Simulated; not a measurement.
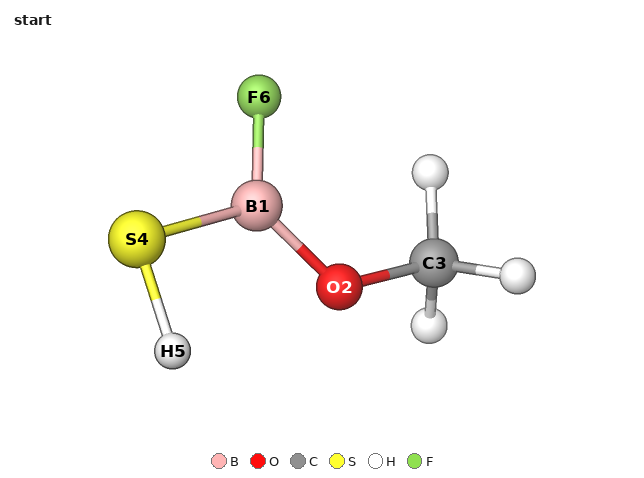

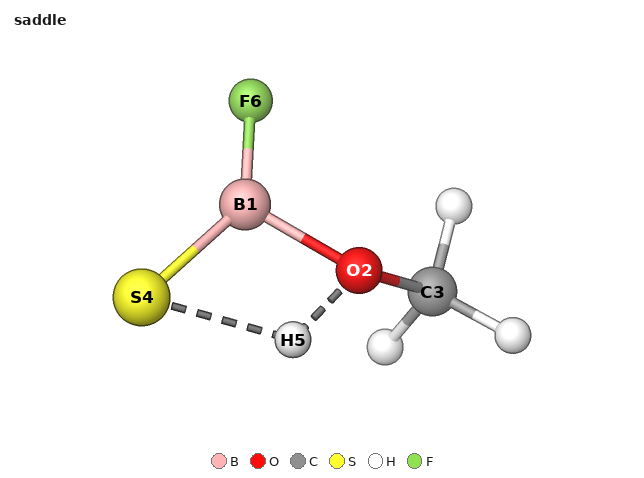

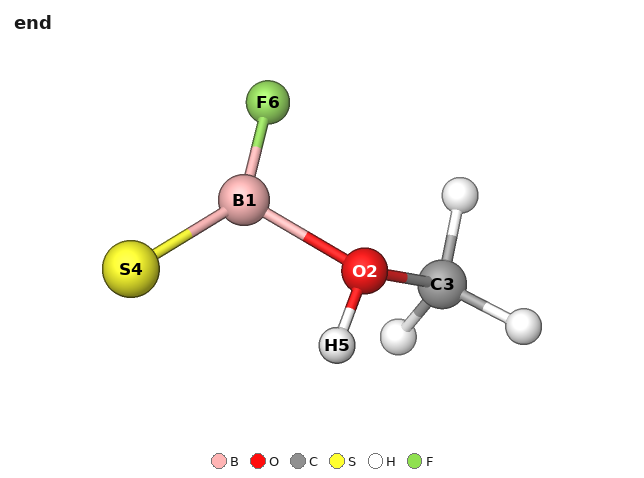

A saddle point and the two end points reached downhill from it. Broken sticks mark bonds that form or break. Charge 0, singlet. Geometries: PBE0-D4/def2-TZVP; all other levels are single points on them, and energies count from the start as drawn. Program: an electronic-structure code. In CBS estimates cores are frozen, and CCSD(T) − MP2 is taken in the smaller basis.

### Which bonds form and which break from start to end?

Formed: O2–H5; broken: S4–H5. At the saddle point O2···H5 is 1.16 Å, S4···H5 is 1.78 Å.

Give the electronic barrier and the reaction energy from start to end in kcal/mol (no zero-point energy) with CCSD(T)/CBS (MP2 limit from def2-TZVPP and def2-QZVPP plus CCSD(T) − MP2); CAM-B3LYP-D4/def2-TZVPP; ωB97X-V/def2-TZVPP; B3LYP-D4/6-31G; PBE0-D4/def2-SVP.

```tsv
level	barrier	reaction energy
CCSD(T)/CBS (MP2 limit from def2-TZVPP and def2-QZVPP plus CCSD(T) − MP2)	45.2	+37.6
CAM-B3LYP-D4/def2-TZVPP	46.7	+39.7
ωB97X-V/def2-TZVPP	46.6	+39.7
B3LYP-D4/6-31G	41.8	+30.1
PBE0-D4/def2-SVP	43.2	+39.4
```

Wall-clock times with 9 atoms in the input, where recorded: B3LYP-D4/6-31G (3 runs), 0.7 s each; PBE0-D4/def2-SVP (3 runs), 0.75 to 0.8 s each; CAM-B3LYP-D4/def2-TZVPP (3 runs), 2.4 to 2.5 s each; wB97X-V/def2-TZVPP (3 runs), 6 s each. They ran on 4 threads of Arm Neoverse V1. The times give a sense of scale, and aren't a controlled comparison. The hosts were shared, and the program was a development build.
